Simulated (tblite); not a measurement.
Geometry relaxation of C3H8OSSi

The run: geometry relaxation of C3H8OSSi, SMILES C[SiH2]OC(C)=S. Method and program: GFN2-xTB geometry optimisation, gas phase (tblite 0.8.0).

It belongs to a series of runs on one base structure; here: terminal Si group replaced by H.

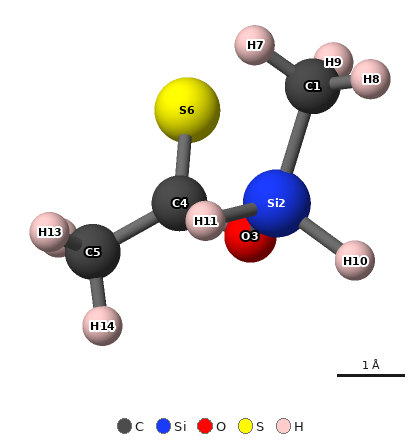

Fig. 1: The starting structure (ball-and-stick view, seen at an oblique angle; atoms are numbered from 1 in the order of the input).

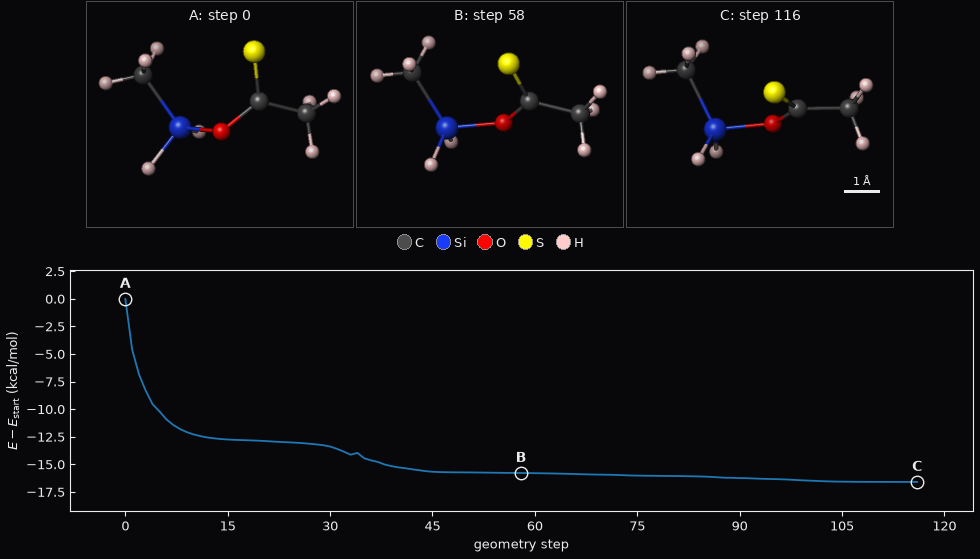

Fig. 2: Frames of the relaxation (ball-and-stick view, seen at a tilt) above the curves, on which the letters mark them (steps are counted from 0).

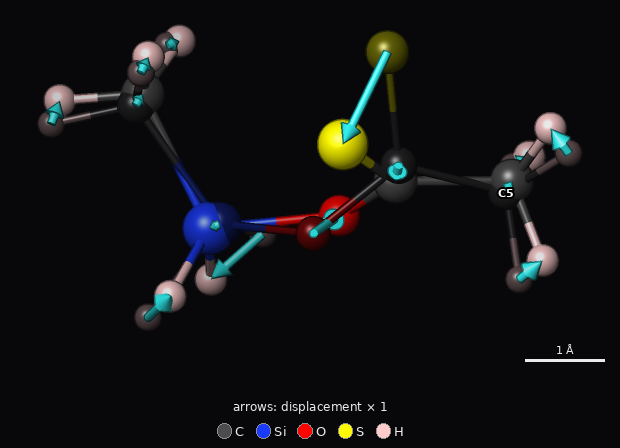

Fig. 3: Start (faint) and end (solid) with the displacements as teal arrows, at true length (ball-and-stick view, seen at a tilt). The two geometries are laid on each other by the best rigid fit. The atom that moves furthest after the best rigid fit is S6 (1.35 Å). By element the largest moves are S 1.35 Å, O 1.17 Å, H 0.95 Å, C 0.33 Å, Si 0.15 Å. Among the contacts that change: O3–C4 1.397 → 1.310 Å, C1–Si2 1.841 → 1.894 Å, Si2–O3 1.718 → 1.667 Å, Si2–H10 1.503 → 1.459 Å. Among the angles that change: O3–Si2–H11 114.1° → 95.9°, H10–Si2–H11 106.1° → 113.9°, O3–C4–C5 121.6° → 114.8°. The energy falls by 16.6 kcal/mol in 116 geometry steps. Largest force component: 2.2 eV/Å at the start, 0.008 eV/Å at the end. (Atoms are counted from 1 in the order of the input.)

The input and output of the run follow.

**Input**
```
{"job": {"kind": "relax", "xc": "GFN2-xTB", "basis": "xTB"}, "charge": 0, "multiplicity": 1}
C     -2.377900    -0.040900     0.137800
Si    -0.922300    -1.014600     0.704000
O      0.388700    -0.093900     1.323900
C      1.165200     0.804700     0.588700
C      2.487500     0.412800     0.022300
S      0.692200     2.352400     0.320800
H     -2.321800     0.087800    -0.967200
H     -3.343400    -0.509000     0.443800
H     -2.316100     0.951300     0.595500
H     -1.391200    -1.865800     1.850800
H     -0.545000    -1.952200    -0.376900
H      3.162200     1.291900    -0.073900
H      2.339400    -0.051800    -0.963700
H      2.981900    -0.373200     0.651900
```

The first line tells a small driver script what to run in tblite; the rest is the geometry in Å.

Run as:
```bash
OMP_NUM_THREADS=1 python <driver script> task.json out
```

**The program's output**
```
step      E/eV     max force
  0    -532.27085    2.317
  1    -532.47019    1.468
  2    -532.56764    0.922
  3    -532.63231    0.706
  4    -532.68513    0.689
  5    -532.71273    0.456
  6    -532.74387    0.650
  7    -532.76571    0.470
  8    -532.78220    0.360
  9    -532.79433    0.256
 10    -532.80338    0.277
 11    -532.81006    0.225
 12    -532.81525    0.164
 13    -532.81883    0.145
 14    -532.82143    0.133
 15    -532.82330    0.115
 16    -532.82460    0.090
 17    -532.82557    0.078
 18    -532.82645    0.077
 19    -532.82741    0.095
 20    -532.82865    0.100
 21    -532.83022    0.110
 22    -532.83187    0.106
 23    -532.83327    0.099
 24    -532.83449    0.096
 25    -532.83588    0.103
 26    -532.83769    0.134
 27    -532.83994    0.136
 28    -532.84252    0.128
 29    -532.84575    0.140
 30    -532.85095    0.189
 31    -532.85992    0.369
 32    -532.87085    0.437
 33    -532.88304    0.320
 34    -532.87583    0.418
 35    -532.89710    0.397
 36    -532.90527    0.193
 37    -532.91145    0.160
 38    -532.92171    0.306
 39    -532.92788    0.221
 40    -532.93289    0.154
 41    -532.93611    0.163
 42    -532.94036    0.199
 43    -532.94396    0.191
 44    -532.94768    0.160
 45    -532.95007    0.095
 46    -532.95122    0.069
 47    -532.95182    0.089
 48    -532.95221    0.056
 49    -532.95243    0.031
 50    -532.95260    0.033
 51    -532.95285    0.054
 52    -532.95317    0.064
 53    -532.95350    0.066
 54    -532.95385    0.063
 55    -532.95419    0.055
 56    -532.95450    0.057
 57    -532.95475    0.056
 58    -532.95501    0.054
 59    -532.95531    0.046
 60    -532.95567    0.059
 61    -532.95607    0.063
 62    -532.95652    0.059
 63    -532.95703    0.056
 64    -532.95761    0.064
 65    -532.95829    0.073
 66    -532.95906    0.089
 67    -532.95988    0.085
 68    -532.96059    0.062
 69    -532.96108    0.057
 70    -532.96149    0.058
 71    -532.96189    0.111
 72    -532.96262    0.112
 73    -532.96366    0.113
 74    -532.96463    0.102
 75    -532.96513    0.073
 76    -532.96560    0.041
 77    -532.96591    0.043
 78    -532.96618    0.050
 79    -532.96647    0.048
 80    -532.96675    0.048
 81    -532.96694    0.129
 82    -532.96740    0.056
 83    -532.96789    0.043
 84    -532.96849    0.067
 85    -532.96923    0.101
 86    -532.97053    0.127
 87    -532.97218    0.128
 88    -532.97377    0.127
 89    -532.97381    0.133
 90    -532.97499    0.112
 91    -532.97537    0.093
 92    -532.97640    0.067
 93    -532.97747    0.089
 94    -532.97826    0.074
 95    -532.97889    0.063
 96    -532.97955    0.063
 97    -532.98060    0.077
 98    -532.98206    0.087
 99    -532.98352    0.086
100    -532.98465    0.099
101    -532.98574    0.128
102    -532.98691    0.123
103    -532.98787    0.115
104    -532.98858    0.061
105    -532.98896    0.045
106    -532.98923    0.029
107    -532.98950    0.024
108    -532.98966    0.043
109    -532.98974    0.016
110    -532.98981    0.014
111    -532.98988    0.018
112    -532.98994    0.021
113    -532.99000    0.018
114    -532.99003    0.012
115    -532.99005    0.010
116    -532.99006    0.009
```

**Trajectory as extended XYZ (Å, eV, eV/Å), 8 of the 117 frames kept, from step=0 to step=116**
```
14
Properties=species:S:1:pos:R:3:forces:R:3 step=0 energy=-532.27085
C    -2.3779   -0.0409    0.1378   -0.8960   0.8050  -0.6170
Si   -0.9223   -1.0146    0.7040    1.1000  -1.1350   1.3410
O     0.3887   -0.0939    1.3239    0.4630   0.5000  -2.2150
C     1.1652    0.8047    0.5887   -1.0260  -0.0640   0.7860
C     2.4875    0.4128    0.0223    0.5990  -1.0000   0.6080
S     0.6922    2.3524    0.3208   -0.2460  -0.6390   0.3160
H    -2.3218    0.0878   -0.9672   -0.4600   0.0130   0.8020
H    -3.3434   -0.5090    0.4438    0.8210   0.4540  -0.5040
H    -2.3161    0.9513    0.5955   -0.3240  -0.0630  -0.2260
H    -1.3912   -1.8658    1.8508    0.6160   0.5570  -0.2610
H    -0.5450   -1.9522   -0.3769    0.3380   0.3180   0.1430
H     3.1622    1.2919   -0.0739   -0.6360  -0.6430   0.0400
H     2.3394   -0.0518   -0.9637    0.0170   0.2440   0.1880
H     2.9819   -0.3732    0.6519   -0.3660   0.6540  -0.4020
14
Properties=species:S:1:pos:R:3:forces:R:3 step=17 energy=-532.82557
C    -2.3857    0.0021    0.1208    0.0350  -0.0010   0.0130
Si   -0.9233   -1.0626    0.6916   -0.0180  -0.0100  -0.0080
O     0.4244   -0.1987    1.0804   -0.0410   0.0050  -0.0660
C     1.1238    0.7818    0.5503    0.0420  -0.0200  -0.0120
C     2.4738    0.3760    0.0478   -0.0190   0.0470   0.0020
S     0.5574    2.3025    0.4430    0.0260  -0.0470  -0.0090
H    -2.3822    0.1522   -0.9559    0.0190   0.0140  -0.0270
H    -3.3380   -0.4511    0.3784    0.0060  -0.0370   0.0010
H    -2.3568    0.9857    0.5825    0.0150   0.0240   0.0230
H    -1.1207   -1.7219    1.9713   -0.0060  -0.0130   0.0490
H    -0.4605   -1.9564   -0.3773   -0.0770  -0.0140  -0.0060
H     3.1258    1.2387   -0.0487    0.0070   0.0040   0.0190
H     2.3502   -0.0791   -0.9382    0.0090  -0.0010   0.0550
H     2.9109   -0.3696    0.7119    0.0010   0.0510  -0.0330
14
Properties=species:S:1:pos:R:3:forces:R:3 step=33 energy=-532.88304
C    -2.4057    0.0529    0.1754   -0.0870  -0.0280  -0.0880
Si   -1.0165   -1.1305    0.6791    0.0150  -0.0490   0.3160
O     0.4852   -0.4417    0.6081    0.0360  -0.1140  -0.0590
C     1.1444    0.6748    0.4097   -0.2990  -0.0030  -0.0230
C     2.5807    0.4694    0.0695   -0.0450  -0.0810  -0.0010
S     0.4731    2.1542    0.4848   -0.0900   0.0280   0.0360
H    -2.2576    0.2831   -0.8757   -0.0400   0.2250  -0.1220
H    -3.3971   -0.3832    0.2522    0.0430  -0.1340   0.0970
H    -2.4291    0.9930    0.7253    0.1660  -0.1150  -0.0150
H    -1.0585   -1.6233    2.0662   -0.0280   0.1530  -0.1780
H    -0.8758   -2.2424   -0.2737    0.0270   0.1670   0.0490
H     3.1048    1.4142   -0.0144    0.0090   0.0310   0.0400
H     2.6210   -0.0601   -0.8809    0.1330  -0.0540  -0.0490
H     3.0304   -0.1611    0.8323    0.1580  -0.0280  -0.0030
14
Properties=species:S:1:pos:R:3:forces:R:3 step=50 energy=-532.95260
C    -2.4027    0.0798    0.1658    0.0010  -0.0140  -0.0110
Si   -1.0255   -1.1236    0.6502   -0.0100  -0.0290   0.0110
O     0.5115   -0.6042    0.2949    0.0010   0.0170  -0.0170
C     1.1227    0.5538    0.3156    0.0210   0.0190   0.0090
C     2.5963    0.4820    0.0776    0.0270  -0.0010   0.0020
S     0.3700    1.9720    0.5823   -0.0090   0.0140   0.0270
H    -2.2675    0.4402   -0.8517   -0.0040   0.0100  -0.0100
H    -3.3760   -0.3973    0.2200   -0.0200  -0.0090   0.0080
H    -2.4208    0.9505    0.8164   -0.0070  -0.0010  -0.0040
H    -1.0001   -1.3856    2.0895   -0.0120   0.0190  -0.0070
H    -0.9935   -2.3241   -0.1775    0.0030  -0.0090   0.0080
H     3.0141    1.4821    0.0193    0.0180   0.0030  -0.0030
H     2.8045   -0.0637   -0.8415   -0.0180  -0.0120  -0.0190
H     3.0664   -0.0623    0.8969    0.0100  -0.0050   0.0060
14
Properties=species:S:1:pos:R:3:forces:R:3 step=66 energy=-532.95906
C    -2.4336    0.0606    0.1341    0.0230  -0.0150   0.0070
Si   -1.0266   -1.1000    0.6379    0.0880  -0.0040  -0.0150
O     0.4971   -0.5678    0.2347   -0.0090   0.0290  -0.0160
C     1.1416    0.5700    0.3372   -0.0480  -0.0390   0.0410
C     2.6081    0.4744    0.0607   -0.0290   0.0030   0.0180
S     0.4324    1.9730    0.7605   -0.0080  -0.0250   0.0020
H    -2.3242    0.4202   -0.8867    0.0130  -0.0130   0.0060
H    -3.3955   -0.4380    0.2095    0.0080   0.0160   0.0030
H    -2.4541    0.9304    0.7865   -0.0460   0.0320  -0.0330
H    -1.0029   -1.2891    2.0874    0.0020   0.0030   0.0280
H    -0.9517   -2.3447   -0.1180   -0.0250   0.0130  -0.0120
H     3.0462    1.4660    0.0022    0.0070  -0.0060  -0.0130
H     2.7846   -0.0756   -0.8626   -0.0070   0.0080   0.0030
H     3.0780   -0.0797    0.8745    0.0310  -0.0040  -0.0210
14
Properties=species:S:1:pos:R:3:forces:R:3 step=83 energy=-532.96789
C    -2.4630    0.0440    0.0856    0.0120   0.0080  -0.0080
Si   -1.0177   -1.0430    0.6490   -0.0150   0.0120  -0.0170
O     0.4808   -0.5389    0.1272    0.0030   0.0090   0.0190
C     1.1656    0.5478    0.3920   -0.0240   0.0010   0.0300
C     2.6142    0.4709    0.0333   -0.0080   0.0120   0.0100
S     0.5097    1.8572    1.1028    0.0000  -0.0100  -0.0020
H    -2.3591    0.3442   -0.9545    0.0150  -0.0010  -0.0130
H    -3.4010   -0.4958    0.1788    0.0130   0.0170   0.0120
H    -2.5414    0.9507    0.6808    0.0130  -0.0030  -0.0090
H    -0.9425   -1.1163    2.1057   -0.0120  -0.0080   0.0240
H    -0.9721   -2.3330   -0.0258    0.0060  -0.0280  -0.0010
H     3.0528    1.4621   -0.0287   -0.0340   0.0230  -0.0130
H     2.7418   -0.0651   -0.9050    0.0140  -0.0050  -0.0060
H     3.1313   -0.0856    0.8168    0.0170  -0.0280  -0.0270
14
Properties=species:S:1:pos:R:3:forces:R:3 step=99 energy=-532.98352
C    -2.3862    0.0607    0.0189    0.0030  -0.0040  -0.0250
Si   -1.0395   -1.0724    0.7171    0.0130  -0.0340   0.0250
O     0.5016   -0.6187    0.2739    0.0010   0.0580   0.0060
C     1.1704    0.4814    0.5202   -0.0340   0.0460  -0.0310
C     2.5624    0.5100   -0.0237   -0.0180   0.0480  -0.0170
S     0.5458    1.7332    1.3549   -0.0100  -0.0510   0.0120
H    -2.2576    0.2172   -1.0506    0.0040   0.0200   0.0260
H    -3.3661   -0.3841    0.1688    0.0210   0.0370   0.0060
H    -2.3830    1.0354    0.5012   -0.0080  -0.0130  -0.0230
H    -1.0896   -1.1317    2.1771    0.0120  -0.0030  -0.0350
H    -0.9923   -2.3655    0.0465    0.0040  -0.0330   0.0340
H     2.9304    1.5305   -0.0565   -0.0050   0.0450  -0.0080
H     2.5856    0.0695   -1.0199    0.0210  -0.0350   0.0560
H     3.2174   -0.0658    0.6300   -0.0050  -0.0820  -0.0270
14
Properties=species:S:1:pos:R:3:forces:R:3 step=116 energy=-532.99006
C    -2.3438    0.0640   -0.0209    0.0010   0.0010  -0.0020
Si   -1.0451   -1.0848    0.7416    0.0010   0.0010  -0.0020
O     0.4863   -0.6262    0.2692    0.0010  -0.0010   0.0000
C     1.1591    0.4599    0.5598   -0.0020  -0.0020  -0.0050
C     2.5211    0.5355   -0.0497    0.0020   0.0000  -0.0040
S     0.5734    1.6290    1.5301   -0.0030   0.0030   0.0010
H    -2.2017    0.1636   -1.0950    0.0010  -0.0030   0.0010
H    -3.3459   -0.3175    0.1460   -0.0010   0.0010   0.0010
H    -2.2923    1.0606    0.4111   -0.0040   0.0000   0.0000
H    -1.1062   -1.0956    2.1995    0.0000   0.0010   0.0050
H    -0.9947   -2.4122    0.1418   -0.0010  -0.0020   0.0000
H     2.8744    1.5623   -0.0609    0.0040   0.0020   0.0080
H     2.5033    0.1267   -1.0585    0.0010   0.0020  -0.0020
H     3.2112   -0.0657    0.5440    0.0010  -0.0040  -0.0020
```

**Summary**

```csv
quantity,value
outcome,converged
total energy,−532.9901 eV
hardware,"1 CPU thread, shared host"
wall time,1.2 s
peak memory,0.18 GiB
```

Hardware: one thread of Arm Neoverse N1. The machine was shared with other jobs.
